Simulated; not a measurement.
**C₆H₁₇GeN: density, localisation and related maps**

```yaml
atoms:
  - { symbol: C, position_ang: [-0.6449, -2.9500, 0.1817] }
  - { symbol: C, position_ang: [-0.0705, -1.8229, -0.6666] }
  - { symbol: Ge, position_ang: [-0.7207, -0.0340, -0.1938] }
  - { symbol: C, position_ang: [-0.7385, 1.1711, -1.7374] }
  - { symbol: C, position_ang: [0.6476, 1.3978, -2.3257] }
  - { symbol: N, position_ang: [0.4475, 0.7000, 1.0436] }
  - { symbol: C, position_ang: [0.1368, 2.0304, 1.5055] }
  - { symbol: C, position_ang: [0.9157, -0.1449, 2.1135] }
  - { symbol: H, position_ang: [-1.7349, -2.9846, 0.1111] }
  - { symbol: H, position_ang: [-0.3976, -2.8305, 1.2395] }
  - { symbol: H, position_ang: [-0.2635, -3.9251, -0.1346] }
  - { symbol: H, position_ang: [-0.3162, -1.9816, -1.7214] }
  - { symbol: H, position_ang: [1.0218, -1.8030, -0.6084] }
  - { symbol: H, position_ang: [-2.1563, -0.1510, 0.4034] }
  - { symbol: H, position_ang: [-1.1948, 2.1185, -1.4367] }
  - { symbol: H, position_ang: [-1.4132, 0.7341, -2.4804] }
  - { symbol: H, position_ang: [1.3304, 1.8131, -1.5810] }
  - { symbol: H, position_ang: [1.0899, 0.4625, -2.6796] }
  - { symbol: H, position_ang: [0.6175, 2.0860, -3.1752] }
  - { symbol: H, position_ang: [-0.6672, 2.0574, 2.2617] }
  - { symbol: H, position_ang: [1.0239, 2.4900, 1.9599] }
  - { symbol: H, position_ang: [-0.1685, 2.6682, 0.6723] }
  - { symbol: H, position_ang: [1.2069, -1.1261, 1.7332] }
  - { symbol: H, position_ang: [0.1713, -0.2987, 2.9147] }
  - { symbol: H, position_ang: [1.8040, 0.2990, 2.5812] }
```

Geometry: PBE0-D4/def2-TZVP.

Level of theory: RKS PBE0-D4/def2-TZVPP.

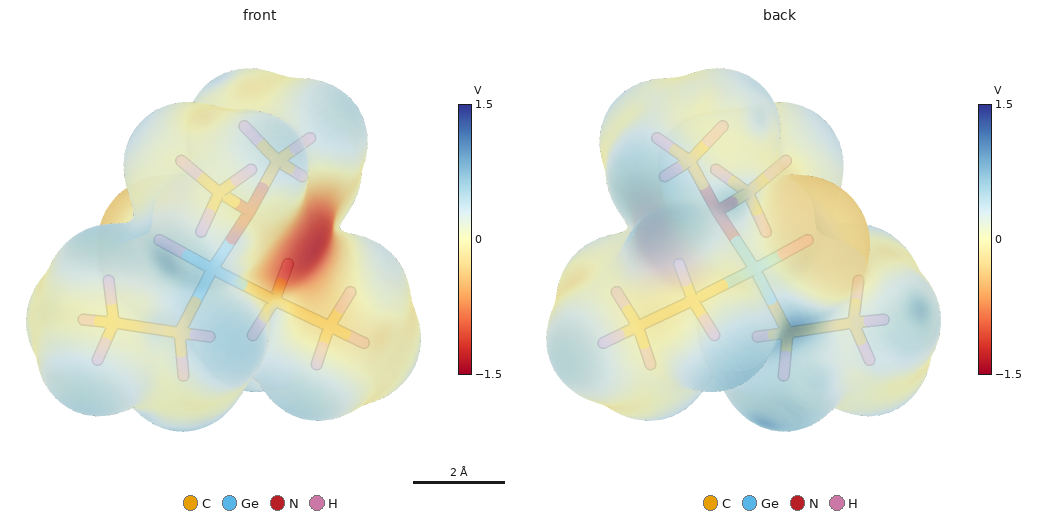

Figure 1. The electrostatic potential painted on the density surface at 0.002 e/bohr³, seen from the front and from behind; red is negative and blue positive.

Which sites attract a positive test charge, and which a negative one?

A positive charge is drawn to the negative regions and a negative charge to the positive ones. The most negative region (about −1.2 V) lies over N6, the most positive (about +0.8 V) over Ge3 and H12. N6 is a likely acceptor of a hydrogen bond.

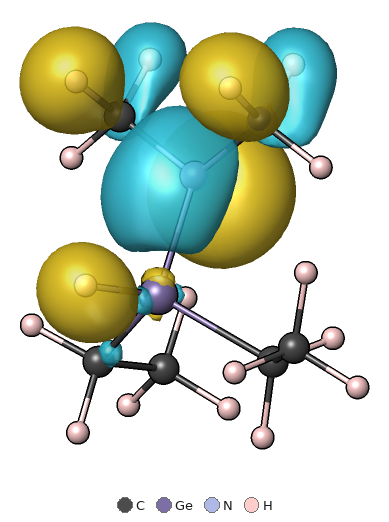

Figure 2. The HOMO at ±0.1 Å⁻³ᐟ² (yellow and cyan are the two phases), seen at an oblique angle.

Where does this orbital lie, and at what energy?

Its weight (Hirshfeld) is mainly on N6 (about 55 %), Ge3 (about 10 %), C8 (about 10 %) and C7 (about 10 %). Its energy is −5.98 eV.

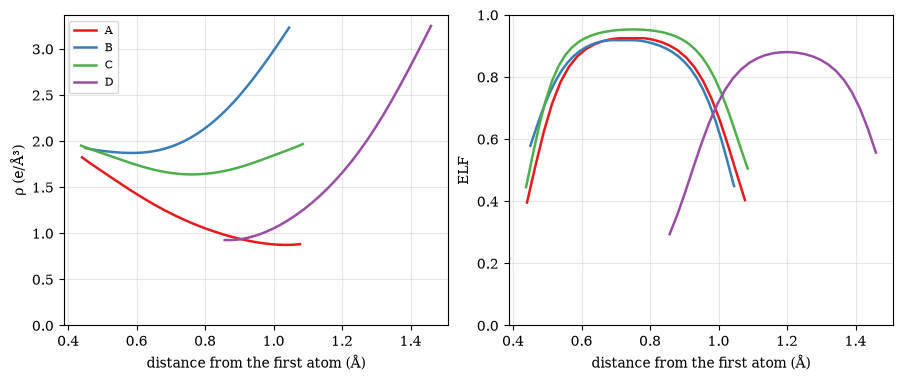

Figure 3. Total electron density and ELF along straight lines between neighbouring atoms. The curves leave out the atomic cores.

Which curve belongs to which contact (C–C, C–Ge, C–N and Ge–N)? The first atom named is at distance zero.

Curve A: C–Ge (1.96 Å): ρ is about 0.89 e/Å³ halfway; the ELF peaks at about 0.95 in the valence shell of C, 0.7 Å from its nucleus, and is about 0.75 at the midpoint. Curve B: C–N (1.44 Å): the density is about 2 e/Å³ at the midpoint; the ELF peaks at about 0.90 between the atoms (localised, covalent bonding). Curve C: C–C (1.52 Å): ρ is about 1.6 e/Å³ halfway; the ELF peaks at about 0.95 between the atoms: localised, covalent bonding. Curve D: Ge–N (1.85 Å): the density is about 0.95 e/Å³ at the midpoint; the ELF peaks at about 0.90 in the valence shell of N, 0.6 Å from its nucleus, and is about 0.50 at the midpoint.

Run time: the PBE0-D4/def2-TZVPP single point behind this (25 atoms in its input) needed 8.6 s of wall time on one NVIDIA H100 GPU, with 4 threads (processor not recorded). The command was `dft run in.yaml --threads 4 --pin off --events-out ev --progress --plain --max-ram 66560MiB --backend cuda --devices 0, --max-vram 37GiB`. The GPU was shared, so the time is rough. The program was a development build.
